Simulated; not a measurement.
**Geometry relaxation of Sn2Ru7W11 (part 1 of 3)**

The run: geometry relaxation of Sn2Ru7W11 (P1, 20 atoms in the cell). Method and program: DFT PBE, scalar-relativistic, plane waves, PAW, no spin polarisation.

The structure was built on a prototype by a generator; it need not be a known phase. It belongs to a series of runs on one base structure; here: elements placed on the bcc lattice with unlike neighbours, relaxed further on a centred mesh. Figures and captions count atoms from 1; the log counts them from 0 in places.

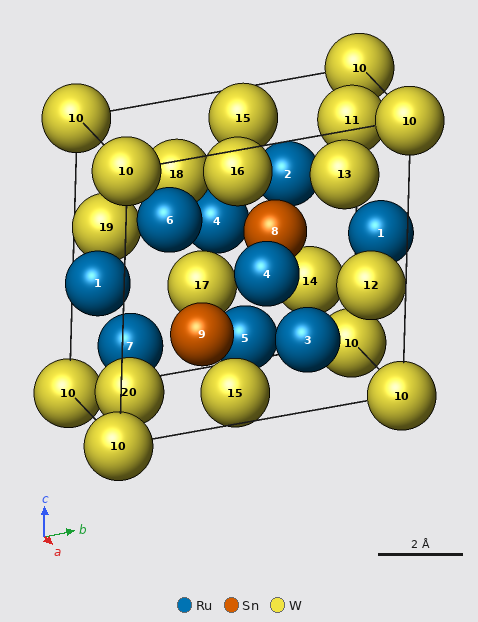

The structure as given in the input (spheres-only view of the cell of the calculation, set on other vectors, seen slightly off an axis; atoms are numbered from 1 in the order of the input).

**The input**
```yaml
crystal:
  lattice:
    - [-4.7314965523, 4.6408391359, -1.6100888495]
    - [-4.7622974833, -1.5552036729, 4.8978974587]
    - [1.5612938593, 4.6354466382, 4.86170403]
  atoms:
    - { symbol: Ru, position: [0.5125627752, 0.5116946205, 0.9999262415] }
    - { symbol: Ru, position: [0.7829955968, 0.2962075467, 0.2875855668] }
    - { symbol: Ru, position: [0.3281808189, 0.8126689347, 0.2830342173] }
    - { symbol: Ru, position: [0.9959861273, 0.4695071052, 0.4955723558] }
    - { symbol: Ru, position: [0.8945652279, 0.8941014503, 0.4007705375] }
    - { symbol: Ru, position: [0.3095118844, 0.2801991867, 0.789083965] }
    - { symbol: Ru, position: [0.7726624896, 0.8193027811, 0.8299738189] }
    - { symbol: Sn, position: [0.3977774495, 0.4109956777, 0.3964360847] }
    - { symbol: Sn, position: [0.1756637875, 0.6892798424, 0.6863161033] }
    - { symbol: W, position: [0.0011910303, 0.0043700999, 0.0034828268] }
    - { symbol: W, position: [0.6033217955, 0.0989674717, 0.0976302948] }
    - { symbol: W, position: [0.0963135569, 0.6025383323, 0.1061396547] }
    - { symbol: W, position: [0.1941295365, 0.2020635929, 0.1938410774] }
    - { symbol: W, position: [0.7149329537, 0.6863115514, 0.210320639] }
    - { symbol: W, position: [0.5002004416, 0.9975985583, 0.5028664588] }
    - { symbol: W, position: [0.0906789958, 0.0980707012, 0.591976798] }
    - { symbol: W, position: [0.6234627737, 0.6114634896, 0.6087655843] }
    - { symbol: W, position: [0.706756346, 0.2056171137, 0.6951973539] }
    - { symbol: W, position: [0.9073144162, 0.4014448992, 0.9018077214] }
    - { symbol: W, position: [0.388127947, 0.9006222832, 0.8991043759] }
  symmetry: { detect: false }
basis:
  ecutwfc: 420
kpoints:
  mp_grid: { grid: [3, 3, 3] }
hamiltonian:
  xc: pbe
scf:
  occupations: { method: gaussian, width: 0.1 }
  lower_state_search: "off"
output:
  forces: true
  stress: true
  eigenvalues: true
relax:
  adjacent_minimum: "off"
  f_tol: 0.04
  max_steps: 25
  cell: { stress_tol: 0.3 }
```

Command:
```bash
dft run input.yaml --threads 4 --pin off --max-ram 9216MiB --backend cpu --events-out ev --progress --plain --runs-dir out
```

**What the program printed**
```
Engine: dft, x86_64-unknown-linux-gnu
Pseudopotentials: kind: paw
Pseudopotential: Ru, paw, valence charge 16, recommended cutoff 420 eV (normal), Ru.paw
Pseudopotential: Sn, paw, valence charge 14, recommended cutoff 420 eV (normal), Sn.paw
Pseudopotential: W, paw, valence charge 14, recommended cutoff 420 eV (normal), W.paw
Functional definition: PBE
  parameter kappa = 0.804
  parameter beta = 0.06672455060314922
  exchange = pbe_x(kappa = kappa, mu = beta*pi^2/3)
  correlation = pbe_c(beta = beta)
Crystal: 20 atoms, lattice volume = 317.770 Å³
Basis set: ecut = 420 eV, 6213 PW (Γ), exchange–correlation on 96×96×96 points (8 copies of the dense FFT grid, shifted against one another)
Bands: 177, of which v1, the nominal top of the filled ones, is band 147 counted from 1 (146 counted from 0)
Symmetry: 1 space group operations
k-points: 14 of 27 (time reversal used)
Non-local potential: Ru, projectors of the file, l = 0: 3, l = 1: 2, l = 2: 2, l = 3: 1
Non-local potential: Sn, projectors of the file, l = 0: 2, l = 1: 2, l = 2: 2, l = 3: 2
Non-local potential: W, projectors of the file, l = 0: 3, l = 1: 2, l = 2: 2, l = 3: 1
PAW form: soft (Blöchl's): semilocal exchange-correlation on the pseudo side does not see the compensation charge
PAW one-centre angular grid: Ru, 590 points (default); XC on 64 Gauss nodes
PAW one-centre angular grid: Sn, 590 points (default); XC on 64 Gauss nodes
PAW one-centre angular grid: W, 590 points (default); XC on 64 Gauss nodes
Initial density: superposition of atomic densities (neutral atoms: chi_scale 0, normalization atom), corrected by the library's trained network
Initial wavefunctions: pseudopotential atomic-orbital guess
Functional: x = pbe(κ = 0.804, μ = 0.2195149727645171), c = pbe(β = 0.06672455060314922)
SCF iter   1: F=—  HF=-167428.017752 eV  |F-HF|=—  |Δ(HF+E_count)|=         —  Δρ=1.09e-2  dr2=5.92e-1  ethr=1.77e-3  ⟨swp⟩=5.0  Hψ=9422  notcnv=0
preconditioner: auto → Kerker (q_TF=auto, 2.693 Å⁻¹)  [metal: Δε(μ)=0.003 eV  Ē_g=7.405 eV  σ=0.100 eV  W_gap=0.02  n_scr=92 (ndim 8)  ℏωp=25.5 eV  f_vac=0.000  D(μ)=15.43/eV (n_scr^D=136)]
SCF iter   2: F=—  HF=-167427.981637 eV  |F-HF|=—  |Δ(HF+E_count)|=   3.61e-2  Δρ=5.40e-3  dr2=1.62e-1  ethr=2.01e-4  ⟨swp⟩=1.0  Hψ=2856  notcnv=0
SCF iter   3: F=—  HF=-167427.968794 eV  |F-HF|=—  |Δ(HF+E_count)|=   1.28e-2  Δρ=7.91e-4  dr2=4.84e-3  ethr=5.51e-5  ⟨swp⟩=2.0  Hψ=2359  notcnv=0
SCF iter   4: F=—  HF=-167427.968098 eV  |F-HF|=—  |Δ(HF+E_count)|=   6.96e-4  Δρ=1.81e-4  dr2=2.64e-4  ethr=1.65e-6  ⟨swp⟩=2.0  Hψ=3108  notcnv=0
SCF iter   5: F=—  HF=-167427.968065 eV  |F-HF|=—  |Δ(HF+E_count)|=   3.30e-5  Δρ=5.87e-5  dr2=2.26e-5  ethr=8.97e-8  ⟨swp⟩=2.0  Hψ=4030  notcnv=0
SCF iter   6: F=—  HF=-167427.968138 eV  |F-HF|=—  |Δ(HF+E_count)|=   7.30e-5  Δρ=1.48e-5  dr2=7.75e-7  ethr=7.68e-9  ⟨swp⟩=2.0  Hψ=4433  notcnv=0
SCF iter   7: F=-167427.968138 eV  HF=-167427.968138 eV  |F-HF|=5.66e-8  |Δ(HF+E_count)|=   1.08e-7  Δρ=4.07e-6  dr2=7.32e-8  ethr=3.40e-11  ⟨swp⟩=9.9  Hψ=10717  notcnv=0
SCF 1 converged in 7 iterations: F = -167427.968138 eV  dr2 = 7.32e-8
  greatest PAW one-centre occupation: 1.000 electrons in one spin orbital (limit 2), on the W atom at site 17 (counted from 0), in its partial waves of l = 0
relax step   1: F+E_penalty+E_count = -167427.96813758 eV  Δ(F+E_penalty+E_count) = +0.000e0 eV  max|allowed force component| = 3.161e-1 eV/Å  Δτ_max = 0.0000 Å  P = -0.064 GPa  Ω = 317.770 Å³  (7 SCF iters, dr2 threshold 1.00e-7 eV, accepted)
Crystal: 20 atoms, lattice volume = 316.594 Å³
Basis set: ecut = 420 eV, 6177 PW (Γ), exchange–correlation on 96×96×96 points (8 copies of the dense FFT grid, shifted against one another)
Initial density: handed on by an earlier stage of this run
Initial wavefunctions: those handed on with the density
iter 1 solved again at ethr=5.91e-5 eV; its pass at ethr=3.10e-3 eV (dr2=1.74e-1 eV) is discarded
SCF iter   1: F=—  HF=-167428.019718 eV  |F-HF|=—  |Δ(HF+E_count)|=         —  Δρ=8.18e-3  dr2=1.78e-1  ethr=5.91e-5  ⟨swp⟩=1.0  Hψ=10703  notcnv=0
preconditioner: auto → Kerker (q_TF=auto, 2.695 Å⁻¹)  [metal: Δε(μ)=0.030 eV  Ē_g=7.405 eV  σ=0.100 eV  W_gap=0.17  n_scr=92 (ndim 8)  ℏωp=25.6 eV  f_vac=0.000  D(μ)=15.13/eV (n_scr^D=132)]
SCF iter   2: F=—  HF=-167428.004129 eV  |F-HF|=—  |Δ(HF+E_count)|=   1.56e-2  Δρ=4.61e-3  dr2=5.89e-2  ethr=5.91e-5  ⟨swp⟩=1.0  Hψ=2478  notcnv=0
SCF iter   3: F=—  HF=-167427.996276 eV  |F-HF|=—  |Δ(HF+E_count)|=   7.85e-3  Δρ=5.54e-4  dr2=1.33e-3  ethr=2.00e-5  ⟨swp⟩=2.0  Hψ=4207  notcnv=0
SCF iter   4: F=—  HF=-167427.996133 eV  |F-HF|=—  |Δ(HF+E_count)|=   1.43e-4  Δρ=1.21e-4  dr2=5.94e-5  ethr=4.53e-7  ⟨swp⟩=2.0  Hψ=4326  notcnv=0
SCF iter   5: F=—  HF=-167427.996123 eV  |F-HF|=—  |Δ(HF+E_count)|=   9.98e-6  Δρ=3.46e-5  dr2=5.14e-6  ethr=2.02e-8  ⟨swp⟩=2.0  Hψ=4383  notcnv=0
SCF iter   6: F=-167427.996121 eV  HF=-167427.996122 eV  |F-HF|=3.01e-7  |Δ(HF+E_count)|=   1.30e-6  Δρ=8.65e-6  dr2=4.01e-7  ethr=6.80e-10  ⟨swp⟩=6.3  Hψ=9234  notcnv=0
SCF 2 converged in 6 iterations: F = -167427.996121 eV  dr2 = 4.01e-7
relax step   2: F+E_penalty+E_count = -167427.99612149 eV  Δ(F+E_penalty+E_count) = -2.798e-2 eV  max|allowed force component| = 4.279e-1 eV/Å  Δτ_max = 0.0796 Å  P = +0.736 GPa  Ω = 316.594 Å³  energy of the carried Pulay correction = +5.973e-4 eV  (6 SCF iters, dr2 threshold 2.00e-6 eV, accepted)
[... from here on the SCF iterations and repeated set-up lines of each step are left out, up to the last step ...]
SCF 3 converged in 6 iterations: F = -167428.028326 eV  dr2 = 8.49e-8
relax step   3: F+E_penalty+E_count = -167428.02832601 eV  Δ(F+E_penalty+E_count) = -3.220e-2 eV  max|allowed force component| = 6.726e-2 eV/Å  Δτ_max = 0.0298 Å  P = -0.323 GPa  Ω = 317.854 Å³  energy of the carried Pulay correction = -4.277e-5 eV  (6 SCF iters, dr2 threshold 2.00e-6 eV, accepted)
SCF 4 converged in 6 iterations: F = -167428.031447 eV  dr2 = 6.22e-9
relax step   4: F+E_penalty+E_count = -167428.03144711 eV  Δ(F+E_penalty+E_count) = -3.121e-3 eV  max|allowed force component| = 5.188e-2 eV/Å  Δτ_max = 0.0098 Å  P = +0.166 GPa  Ω = 317.236 Å³  energy of the carried Pulay correction = +2.708e-4 eV  (6 SCF iters, dr2 threshold 3.73e-7 eV, accepted)
SCF 5 converged in 7 iterations: F = -167428.035962 eV  dr2 = 2.16e-8
relax step   5: F+E_penalty+E_count = -167428.03596169 eV  Δ(F+E_penalty+E_count) = -4.515e-3 eV  max|allowed force component| = 1.157e-1 eV/Å  Δτ_max = 0.0775 Å  P = -0.253 GPa  Ω = 317.719 Å³  energy of the carried Pulay correction = +2.569e-5 eV  (7 SCF iters, dr2 threshold 1.68e-7 eV, accepted)
SCF 6 converged in 6 iterations: F = -167428.042265 eV  dr2 = 2.63e-8
relax step   6: F+E_penalty+E_count = -167428.04226458 eV  Δ(F+E_penalty+E_count) = -6.303e-3 eV  max|allowed force component| = 7.755e-2 eV/Å  Δτ_max = 0.0115 Å  P = -0.038 GPa  Ω = 317.446 Å³  energy of the carried Pulay correction = +1.641e-4 eV  (6 SCF iters, dr2 threshold 8.37e-7 eV, accepted)
SCF 7 converged in 7 iterations: F = -167428.055351 eV  dr2 = 3.46e-8
relax step   7: F+E_penalty+E_count = -167428.05535123 eV  Δ(F+E_penalty+E_count) = -1.309e-2 eV  max|allowed force component| = 9.045e-2 eV/Å  Δτ_max = 0.0702 Å  P = +0.313 GPa  Ω = 317.139 Å³  energy of the carried Pulay correction = +3.202e-4 eV  (7 SCF iters, dr2 threshold 3.76e-7 eV, accepted)
SCF 8 converged in 7 iterations: F = -167427.987333 eV  dr2 = 2.93e-7
relax step   8: F+E_penalty+E_count = -167427.98733272 eV  Δ(F+E_penalty+E_count) = +6.802e-2 eV  max|allowed force component| = 8.563e-1 eV/Å  Δτ_max = 0.1755 Å  P = +1.242 GPa  Ω = 316.763 Å³  energy of the carried Pulay correction = +5.115e-4 eV  (7 SCF iters, dr2 threshold 8.25e-7 eV, rejected (line search))
SCF 9 converged in 8 iterations: F = -167428.081007 eV  dr2 = 4.74e-9
relax step   9: F+E_penalty+E_count = -167428.08100704 eV  Δ(F+E_penalty+E_count) = -2.566e-2 eV  max|allowed force component| = 1.269e-1 eV/Å  Δτ_max = 0.0877 Å  P = +0.100 GPa  Ω = 317.366 Å³  energy of the carried Pulay correction = +2.049e-4 eV  (8 SCF iters, accepted)
SCF 10 converged in 7 iterations: F = -167428.098609 eV  dr2 = 1.01e-7
relax step  10: F+E_penalty+E_count = -167428.09860885 eV  Δ(F+E_penalty+E_count) = -1.760e-2 eV  max|allowed force component| = 2.155e-1 eV/Å  Δτ_max = 0.0989 Å  P = +0.157 GPa  Ω = 317.547 Å³  energy of the carried Pulay correction = +1.130e-4 eV  (7 SCF iters, dr2 threshold 1.01e-6 eV, accepted)
SCF 11 converged in 6 iterations: F = -167428.104551 eV  dr2 = 1.92e-7
relax step  11: F+E_penalty+E_count = -167428.10455059 eV  Δ(F+E_penalty+E_count) = -5.942e-3 eV  max|allowed force component| = 9.628e-2 eV/Å  Δτ_max = 0.0498 Å  P = -0.106 GPa  Ω = 317.656 Å³  energy of the carried Pulay correction = +5.747e-5 eV  (6 SCF iters, dr2 threshold 2.00e-6 eV, accepted)
SCF 12 converged in 6 iterations: F = -167428.099807 eV  dr2 = 4.82e-7
relax step  12: F+E_penalty+E_count = -167428.09980748 eV  Δ(F+E_penalty+E_count) = +4.743e-3 eV  max|allowed force component| = 1.988e-1 eV/Å  Δτ_max = 0.0492 Å  P = +0.311 GPa  Ω = 317.238 Å³  energy of the carried Pulay correction = +2.696e-4 eV  (6 SCF iters, dr2 threshold 5.79e-7 eV, rejected (line search))
SCF 13 converged in 8 iterations: F = -167428.112903 eV  dr2 = 6.86e-10
relax step  13: F+E_penalty+E_count = -167428.11290322 eV  Δ(F+E_penalty+E_count) = -8.353e-3 eV  max|allowed force component| = 5.253e-2 eV/Å  Δτ_max = 0.0242 Å  P = +0.008 GPa  Ω = 317.495 Å³  energy of the carried Pulay correction = +1.394e-4 eV  (8 SCF iters, accepted)
SCF 14 converged in 6 iterations: F = -167428.105823 eV  dr2 = 1.72e-7
relax step  14: F+E_penalty+E_count = -167428.10582316 eV  Δ(F+E_penalty+E_count) = +7.080e-3 eV  max|allowed force component| = 1.633e-1 eV/Å  Δτ_max = 0.0307 Å  P = +0.003 GPa  Ω = 317.534 Å³  energy of the carried Pulay correction = +1.194e-4 eV  (6 SCF iters, dr2 threshold 1.72e-7 eV, rejected (line search))
SCF 15 converged in 8 iterations: F = -167428.115325 eV  dr2 = 6.65e-10
relax step  15: F+E_penalty+E_count = -167428.11532496 eV  Δ(F+E_penalty+E_count) = -2.422e-3 eV  max|allowed force component| = 3.619e-2 eV/Å  Δτ_max = 0.0151 Å  P = -0.025 GPa  Ω = 317.559 Å³  energy of the carried Pulay correction = +1.069e-4 eV  (8 SCF iters, accepted)
Basis set: ecut = 420 eV, 6203 PW (Γ), exchange–correlation on 96×100×96 points (8 copies of the dense FFT grid, shifted against one another)
Initial wavefunctions: pseudopotential atomic-orbital guess (no wavefunctions were taken with the density)
iter 1 solved again at ethr=2.52e-8 eV; its pass at ethr=3.10e-3 eV (dr2=7.41e-5 eV) is discarded
SCF iter   1: F=—  HF=-167428.115270 eV  |F-HF|=—  |Δ(HF+E_count)|=         —  Δρ=2.02e-4  dr2=8.64e-6  ethr=2.52e-8  ⟨swp⟩=3.4  Hψ=16331  notcnv=0
preconditioner: auto → Kerker (q_TF=auto, 2.693 Å⁻¹)  [metal: Δε(μ)=0.018 eV  Ē_g=7.378 eV  σ=0.100 eV  W_gap=0.10  n_scr=98 (ndim 8)  ℏωp=25.5 eV  f_vac=0.000  D(μ)=16.10/eV (n_scr^D=150)]
SCF iter   2: F=—  HF=-167428.115530 eV  |F-HF|=—  |Δ(HF+E_count)|=   2.60e-4  Δρ=1.03e-4  dr2=2.08e-6  ethr=2.94e-9  ⟨swp⟩=1.0  Hψ=2478  notcnv=0
SCF iter   3: F=—  HF=-167428.115568 eV  |F-HF|=—  |Δ(HF+E_count)|=   3.82e-5  Δρ=6.79e-6  dr2=2.63e-8  ethr=7.07e-10  ⟨swp⟩=2.1  Hψ=3495  notcnv=0
iter 4 did not close the SCF: its close was put off for the readings that it lacked (scf_convergence_deferred on its scf_iter line)
SCF iter   4: F=-167428.115568 eV  HF=-167428.115568 eV  |F-HF|=2.33e-10  |Δ(HF+E_count)|=   8.65e-8  Δρ=6.58e-7  dr2=5.60e-10  ethr=8.94e-12  ⟨swp⟩=2.0  Hψ=4250  notcnv=0
iter 5 did not close the SCF: its close was put off for the readings that it lacked (scf_convergence_deferred on its scf_iter line)
SCF iter   5: F=-167428.115568 eV  HF=-167428.115568 eV  |F-HF|=0.00e0  |Δ(HF+E_count)|=  4.07e-10  Δρ=1.28e-7  dr2=4.39e-11  ethr=1.00e-12  ⟨swp⟩=1.1  Hψ=2479  notcnv=0
SCF iter   6: F=-167428.115568 eV  HF=-167428.115568 eV  |F-HF|=0.00e0  |Δ(HF+E_count)|=    0.00e0  Δρ=2.47e-8  dr2=4.39e-12  ethr=1.00e-12  ⟨swp⟩=2.0  Hψ=5599  notcnv=0
SCF 16 converged in 6 iterations: F = -167428.115568 eV  dr2 = 4.39e-12
relax step  16: F+E_penalty+E_count = -167428.11556804 eV  Δ(F+E_penalty+E_count) = -2.431e-4 eV  max|allowed force component| = 3.626e-2 eV/Å  Δτ_max = 0.0000 Å  P = -0.029 GPa  Ω = 317.559 Å³  stress off target by 7.80e-2 GPa  SCF on the basis re-selected at this cell (its energy is not comparable with the rows above)  (6 SCF iters)
```

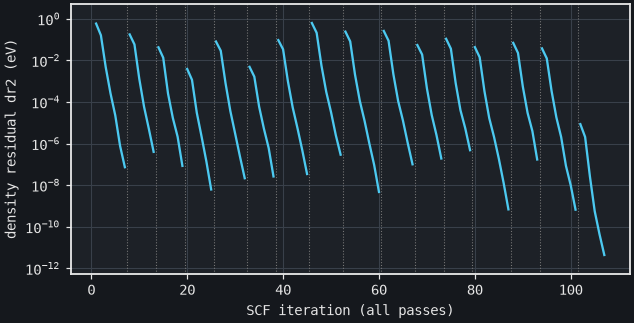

Convergence of the self-consistent field: density residual dr2 against the SCF iteration. The dotted lines part the SCF passes of the relaxation: geometry steps, rejected trials and re-solves on a re-selected basis. The 16 passes take 6 to 8 iterations each, 107 in all.

Cost: the PBE cell relaxation behind this (20 atoms in its input) took 7.7 min (wall time) on 4 threads of Intel Xeon Platinum 8488C (Sapphire Rapids), with a peak memory of 1.8 GiB. The host was shared, so the time is rough. The program was a development build.
